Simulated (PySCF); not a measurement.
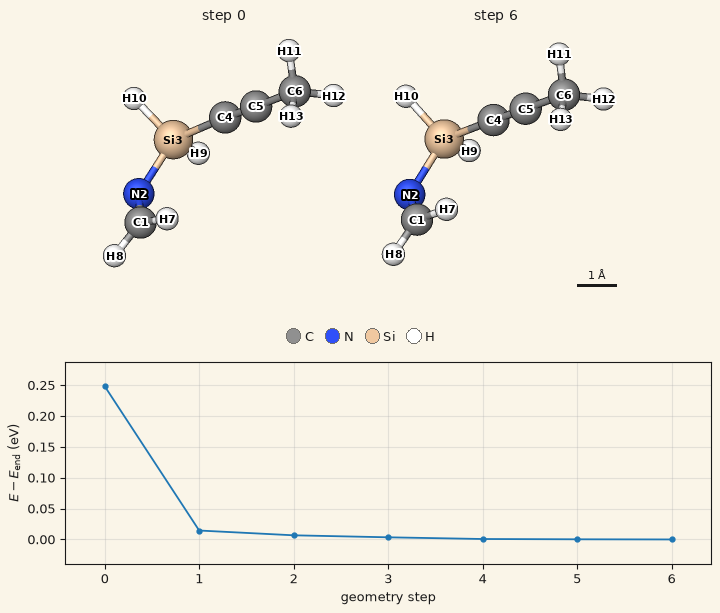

First and last geometry of a relaxation of C$_{4}$H$_{7}$NSi, with the history of the run. A ball-and-stick model, seen from a free direction.

The start comes from GFN2-xTB. Its atoms were then displaced at random by about 0.01 Å.

All numbers below come from PySCF 2.14.0, density-fitted response routines, PBE0-D3(BJ)/def2-SVP geometry optimisation, gas phase. 

### Read the history and describe the run.

It converged. The atom that moves furthest after the best rigid fit is H7 (0.31 Å). By element the largest moves are H 0.31 Å, C 0.14 Å, Si 0.07 Å, N 0.04 Å. Near-neighbour distances that change, for instance: Si3–C4 1.897 → 1.833 Å, C4–C5 1.178 → 1.220 Å, N2–Si3 1.717 → 1.755 Å, C1–H7 1.077 → 1.112 Å. Among the angles between lasting bonds that change: C1–N2–Si3 132.3° → 125.2°, H9–Si3–H10 114.0° → 109.6°, N2–Si3–C4 116.3° → 112.6°. Over 6 geometry steps the energy falls by 0.248 eV.

```json
{"step": "0", "E − E(0), eV": "0.0000"}
{"step": "1", "E − E(0), eV": "-0.2338"}
{"step": "2", "E − E(0), eV": "-0.2415"}
{"step": "3", "E − E(0), eV": "-0.2448"}
{"step": "4", "E − E(0), eV": "-0.2475"}
{"step": "5", "E − E(0), eV": "-0.2480"}
{"step": "6", "E − E(0), eV": "-0.2483"}
```

Time and hardware: the PBE0-D3(BJ)/def2-SVP geometry optimisation behind this (13 atoms in its input) needed 64 s on one thread of Arm Neoverse N1, with a peak memory of 0.51 GiB. The host was shared with other jobs, which can slow a run.
